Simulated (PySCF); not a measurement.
**EPR calculation, with input and output: GeBH$_{3}$O$_{4}$**

The run: EPR calculation of GeBH$_{3}$O$_{4}$, multiplicity 3. Method and program: UKS BHandHLYP, IGLO-III on B O, def2-TZVP-core on Ge, pcH-1 on H, non-relativistic, mean-field spin-orbit, GIAO (PySCF 2.14.0).

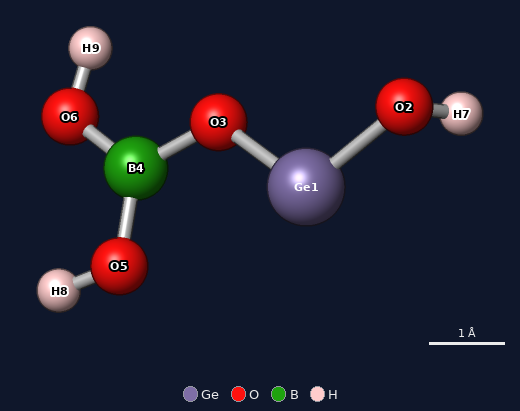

**Figure 1.** The structure as given in the input (ball-and-stick view, seen at a tilt; atoms are numbered from 1 in the order of the input). Sticks mark near contacts. Bond lengths as drawn: B–O 1.36 to 1.37 Å, Ge–O 1.80 to 1.81 Å and H–O 0.96 to 0.97 Å.

## Input file
```
{"job": {"kind": "epr", "xc": "BHandHLYP"}, "charge": 0, "multiplicity": 3}
Ge     1.495800    -0.294369     0.899760
O      3.174954     0.163569     0.443158
O      0.278199     0.270729    -0.319629
B     -1.062259     0.083591    -0.137692
O     -1.504764    -0.578218     0.970962
O     -1.953975     0.551025    -1.058132
H      3.588488    -0.576231    -0.021388
H     -2.464281    -0.645003     0.996609
H     -1.508036     1.001657    -1.782102
```

The first line tells a small driver script what to run in PySCF; the rest is the geometry in Å.

Command:
```bash
OMP_NUM_THREADS=1 python <driver script> task.json out
```

## What the program printed
```
UKS, coarse grid
  cycle   1  E = -2404.37349218  |g| = 1.33e+00
  cycle   2  E = -2404.22511588  |g| = 1.21e+00
  cycle   3  E = -2404.62410567  |g| = 2.96e-01
  cycle   4  E = -2404.65026289  |g| = 9.05e-02
  cycle   5  E = -2404.65280201  |g| = 1.52e-02
  cycle   6  E = -2404.65291596  |g| = 5.00e-03
  cycle   7  E = -2404.65292628  |g| = 2.45e-03
  cycle   8  E = -2404.65293060  |g| = 9.46e-04
UKS, final grid
  cycle   1  E = -2404.65286623  |g| = 1.19e-03
  cycle   2  E = -2404.65286578  |g| = 1.73e-03
  cycle   3  E = -2404.65286677  |g| = 1.10e-04
  cycle   4  E = -2404.65286678  |g| = 7.47e-05
  cycle   5  E = -2404.65286680  |g| = 2.41e-05
  cycle   6  E = -2404.65286680  |g| = 1.43e-05
E = -2404.65286680 Eh   <S^2> = 2.0086 (exact 2.0000)
g shifts (ppm)      1          2          3
  rmc          -219       -219       -219
  gc             48         30          3
  oz_so      -19697     -11273        655
  total      -19868     -11462        438
hyperfine (MHz)  atom isotope    a_iso     a_fc   dipolar eigenvalues
    0  73Ge    -322.77    -327.07    -37.40      5.06     32.34
    1   17O     -29.70     -29.44    -35.38     13.48     21.90
    2   17O     -24.89     -24.63    -25.77      5.38     20.39
    3   11B      -4.95      -4.96     -0.99     -0.90      1.89
    4   17O       0.34       0.34     -1.01      0.05      0.96
    5   17O      -0.96      -0.98     -1.59      0.53      1.06
    6    1H      10.15      10.13    -12.38     -3.06     15.44
    7    1H      -0.96      -0.96     -1.38     -1.01      2.39
    8    1H      -0.57      -0.56     -1.66     -0.83      2.49
zero-field splitting (cm-1)  D = 3.3096  E = 0.4120  (spin-spin -0.1855, spin-orbit 3.4798)
```

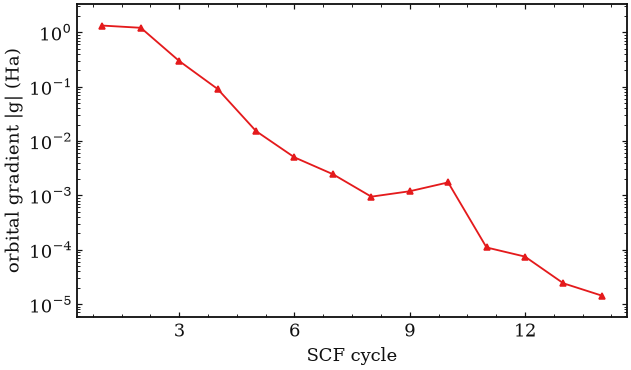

**Figure 2.** Convergence of the self-consistent field: orbital gradient |g| against the SCF cycle. All cycles printed in the log are drawn one after another.

## Results in brief

```csv
quantity,value
outcome,converged
total energy,−2404.652867 hartree
⟨S²⟩,2.009
isotropic g,1.9920
hardware,"1 CPU thread, shared host"
wall time,4.1 min
peak memory,1.1 GiB
```

Hardware used: one thread of Arm Neoverse V1. The machine was shared with other jobs.
